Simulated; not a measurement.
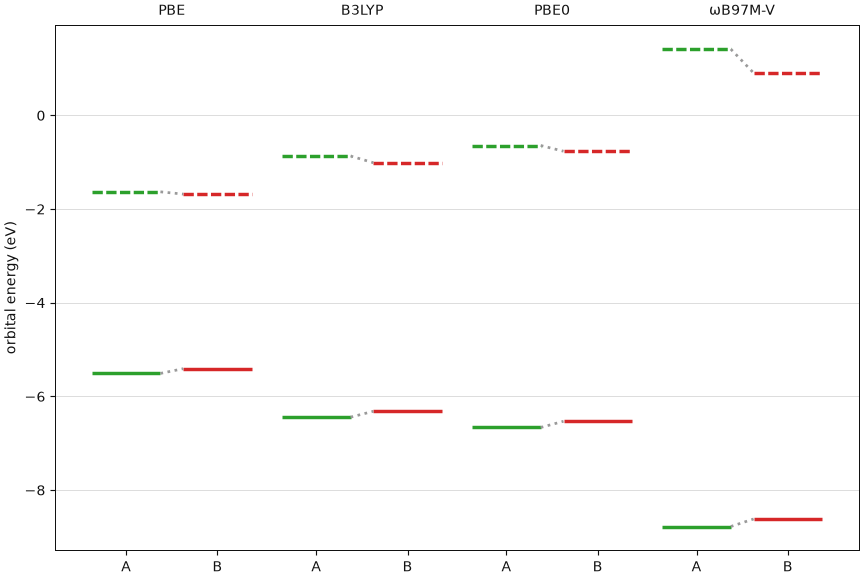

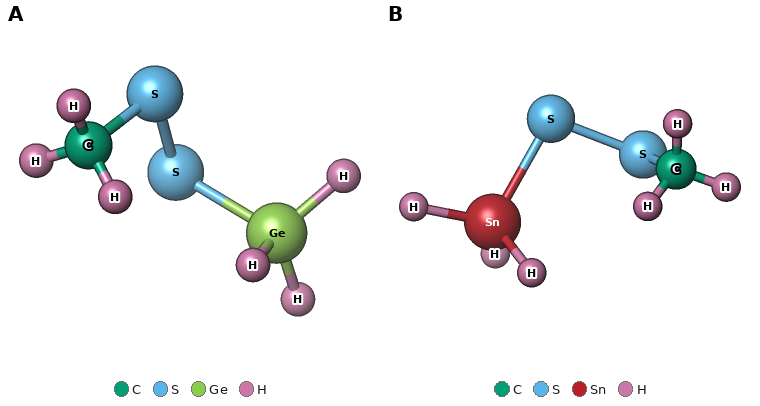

One change: A, CH₆GeS₂ (SMILES CS[S][GeH3]), becomes B, CH₆S₂Sn (SMILES CS[S][SnH3]). GeH₃ on S is replaced by SnH₃. HOMO (solid) and LUMO (dashed) computed in def2-TZVPP at PBE0-D4/def2-TZVP geometries, both minima by their frequencies, gas phase. Empty levels above zero depend strongly on the basis.

**What does the change do to HOMO and LUMO?**

PBE: the HOMO rises by 0.10 eV, the LUMO falls by 0.05 eV, and the separation goes from 3.88 to 3.73 eV. B3LYP: the HOMO rises by 0.13 eV, the LUMO falls by 0.14 eV, and the separation goes from 5.58 to 5.31 eV. PBE0: the HOMO rises by 0.13 eV, the LUMO falls by 0.12 eV, and the separation goes from 6.02 to 5.77 eV. ωB97M-V: the HOMO rises by 0.16 eV, the LUMO falls by 0.51 eV, and the separation goes from 10.19 to 9.52 eV.

**Do the functionals agree on the effect?**

They agree on the direction for both levels; the HOMO shift lies between 0.10 and 0.16 eV and the LUMO shift between −0.51 and −0.05 eV, while the separations themselves differ by up to 6.3 eV between functionals.

Note: core potentials past krypton; spin-orbit coupling is left out, and with Sn it can shift these values; one conformer of each flexible molecule.
